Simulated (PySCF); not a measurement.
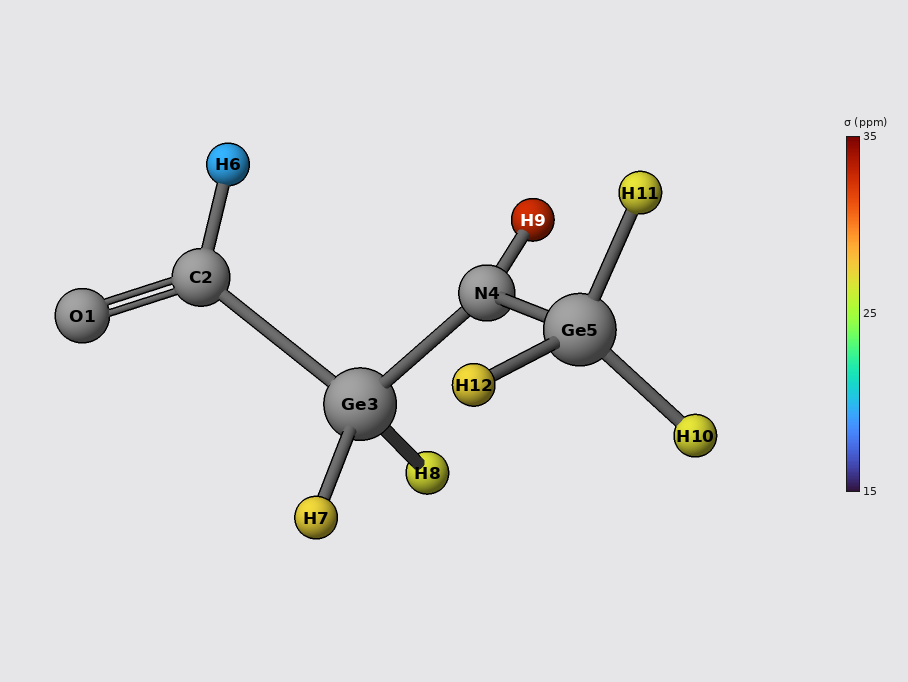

Atoms are coloured by their isotropic NMR shieldings (H only, the others grey). Geometry: an image of a reaction path computed with GFN2-xTB, not a minimum. Method: GIAO PBE0/pcSseg-1 NMR shielding, non-relativistic, gas phase (PySCF 2.14.0).

List the isotropic NMR shieldings of the H atoms.

| atom | σ (ppm) |
| --- | --- |
| H6 | 19.57 |
| H7 | 27.41 |
| H8 | 26.76 |
| H9 | 32.58 |
| H10 | 26.95 |
| H11 | 27.02 |
| H12 | 27.36 |

The PBE0/pcSseg-1 NMR shielding run behind this (12 atoms in its input) took 15 s on one thread of AMD EPYC 9R14, with a peak memory of 0.8 GiB. The host was shared with other jobs.
